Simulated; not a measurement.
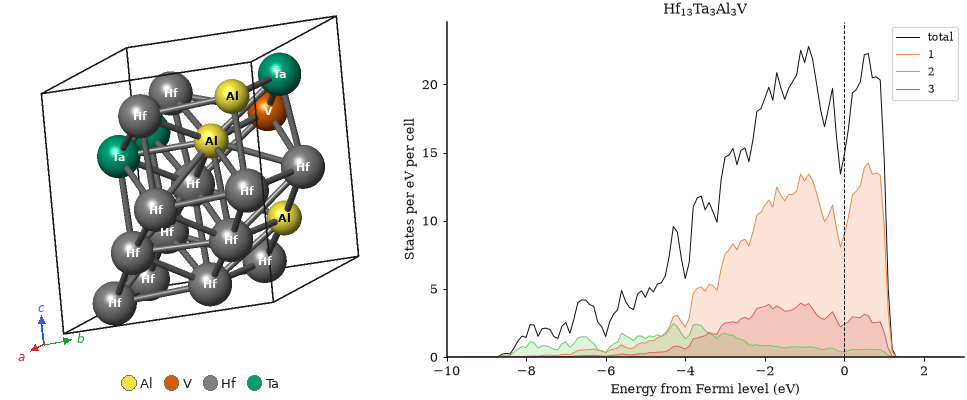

Density of states, beside the structure. Energies are counted from the Fermi level. The partial curves are projected on Löwdin-orthogonalised atomic shells.

Calculation on Hf₁₃Ta₃Al₃V, space group P1, 20 atoms in the cell.

Method: DFT r2SCAN, scalar-relativistic, plane waves, PAW, no spin polarisation, 3×3×4 k mesh.

### Assign each number in the legend. The candidates: Hf 5d, Hf 6s, Ta 5d.

1 is Hf 5d; 2 is Hf 6s; 3 is Ta 5d.

### What is the density of states at the Fermi level?

It is a metal. The density of states at the Fermi level is about 16 per eV and cell (mean within 0.25 eV), or 0.81 per atom.

The run has no spin polarisation, so a magnetic state may lie lower. The structure was built from a prototype or by substitution, so it need not be a known phase. The k mesh is coarse for this system. Spin-orbit coupling is left out, which matters for Ta and Hf.

Cost: the r2SCAN single point behind this (20 atoms in its input) took 3.1 min on 4 threads of Arm Neoverse V2, with a peak memory of 3.9 GiB. The host was shared, so the time is rough. The program was a development build.
